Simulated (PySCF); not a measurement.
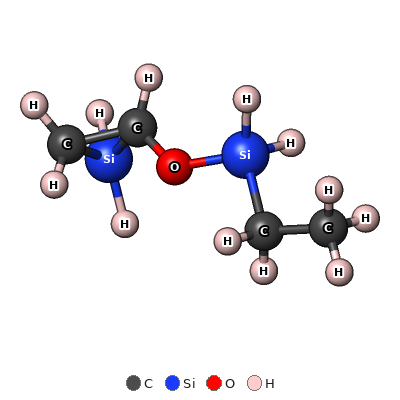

Geometry used (C₄H₁₂OSi₂, SMILES CC[SiH2]O[C@@H]1C[SiH2]1).

Vertical TDDFT excitations, PBE0/def2-SVPD, PySCF 2.14.0, at a GFN2-xTB geometry (no frequency check), gas phase.

Q: Where does it absorb, and how strongly?

A: The lowest singlet lies at 5.55 eV (223 nm, f = 0.056); the brightest of the first 8 is S2 at 5.77 eV (215 nm), f = 0.114, mainly HOMO → LUMO+1 (56 %). No singlet lies below 3.1 eV (beyond 400 nm), so at this level no vertical transition falls in the visible.


| state | E (eV) | λ (nm) | f | main character |
| --- | --- | --- | --- | --- |
| S1 | 5.55 | 223 | 0.056 | HOMO → LUMO (66 %) |
| S2 | 5.77 | 215 | 0.114 | HOMO → LUMO+1 (56 %) |
| S3 | 6.02 | 206 | 0.008 | HOMO → LUMO+2 (52 %) |
| S4 | 6.31 | 197 | 0.007 | HOMO → LUMO+3 (53 %) |
| S5 | 6.39 | 194 | 0.085 | HOMO → LUMO+4 (82 %) |
| S6 | 6.71 | 185 | 0.018 | HOMO−1 → LUMO (62 %) |
| S7 | 6.75 | 184 | 0.001 | HOMO → LUMO+5 (74 %) |
| S8 | 6.85 | 181 | 0.017 | HOMO → LUMO+6 (50 %) |

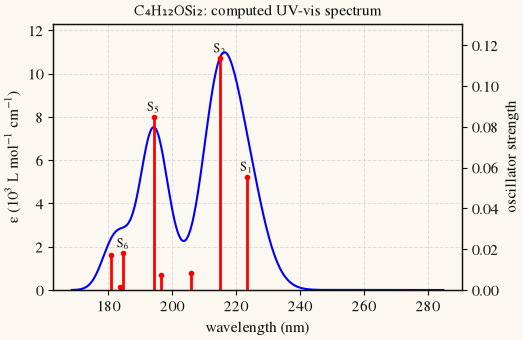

The lowest 8 singlet states are shown; each is broadened by a Gaussian of 1/e half-width 0.20 eV. Sticks give oscillator strengths (right axis).

Known limits of this run: states above the negative HOMO energy depend on the basis; the tight-binding geometry is rougher than a DFT one and adds to the error; one conformer of a flexible molecule; core orbitals are frozen in the response.

Time and hardware: the TDDFT PBE0/def2-SVPD run behind this (19 atoms in its input) took 99 s of wall time on one thread of Arm Neoverse N1, with a peak memory of 1 GiB. The host was shared with other jobs, which can slow a run.
